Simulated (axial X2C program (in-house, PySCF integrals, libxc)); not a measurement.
## Relativistic diatomic calculation for RaPd⁺

RaPd⁺, single determinant with Ω = 1/2. Computed at this level: B3LYP, two-component X2C with atomic mean-field Coulomb and Gaunt terms, Ra dyall-v2z, Pd dyall-v2z (cores contracted) (axial X2C program (in-house, PySCF integrals, libxc)).

### Input file
```
{"zs": [88, 46], "q": 1, "bas": ["dyall-v2z", "dyall-v2z"], "levels": ["PBE0", "HF", "TPSS", "B3LYP"], "cc": false, "r0": 3.21, "npts": 10, "nst": 2, "ntry": 6}
```

The line is the task of a batch: nuclear charges, charge, bases, the levels to run, a first guess of the distance and further settings. This report covers B3LYP with spin-orbit coupling. The log is that of the reference distance 2.76 Å.

Hardware: 1 thread of Arm Neoverse N1, 54 GiB of memory available, shared host.

Launched within a batch (the task file carries these settings):
```bash
python <driver script> task.json out
```

### Output
```
two-component X2C + atomic mean field  B3LYP
basis functions 232  fitting functions 1325  grid points 5806
iter        total energy     max residual
   1     -30043.049819984     2.23e-01
   2     -30043.051299302     7.25e-03
   3     -30043.051754722     3.31e-02
   4     -30043.051848262     1.86e-03
   5     -30043.051883921     5.66e-03
   6     -30043.051889416     1.21e-03
   7     -30043.051890267     5.85e-04
   8     -30043.051890355     2.01e-04
   9     -30043.051890381     9.46e-05
  10     -30043.051890383     3.04e-05
  11     -30043.051890383     6.13e-06
converged
one-electron -42465.35348853  Coulomb 12268.51022316  exact exchange -116.73126698  xc functional -476.96395178  nuclear repulsion 776.12657602  atomic mean-field constant -28.63998227
```

### The points of the curve

```tsv
R (Å)	E (hartree)	dipole (D; origin at the first atom, positive when the second is positive)	highest filled (eV)	lowest empty (eV)
2.512	−30043.042477	−0.87	−8.83	−7.40
2.594	−30043.047809	−0.96	−8.81	−7.38
2.677	−30043.050737	−1.06	−8.78	−7.35
2.760	−30043.051890	−1.15	−8.75	−7.32
2.857	−30043.051629	−1.24	−8.70	−7.28
2.953	−30043.050132	−1.30	−8.65	−7.25
3.077	−30043.047035	−1.32	−8.59	−7.20
```

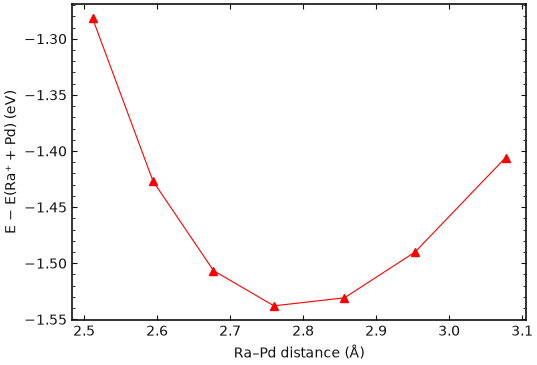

Energy at 7 bond lengths, for one set of occupations held fixed; the line joins the points. A polynomial of degree 5 through 7 points gives rₑ = 2.790 Å, ωₑ = 131.4 cm⁻¹, ωₑxₑ = 0.31 cm⁻¹ and Bₑ = 0.03003 cm⁻¹. The minimum lies 1.54 eV below Ra⁺ + Pd, each computed as one determinant at the same level.

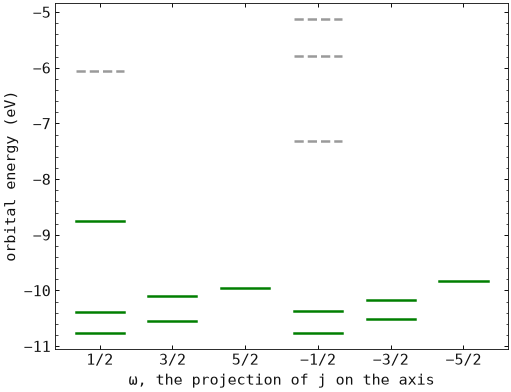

Orbital energies near the frontier at 2.76 Å, filled (solid) and empty (dashed). The highest filled spinor (1/2; 45 % Ra s, 44 % Pd s) lies at −8.75 eV, the lowest empty one (−1/2; 56 % Ra s, 38 % Pd s) at −7.32 eV.

### Summary

- outcome: converged
- bond length rₑ: 2.790 Å
- ωₑ: 131.4 cm⁻¹
- energy at the minimum: −30043.05197 hartree
- depth below the fragments: 1.54 eV
- wall time: 30 s
- peak memory: 0.58 GiB

### Notes

Limits: 7 of the 10 points asked for were kept.
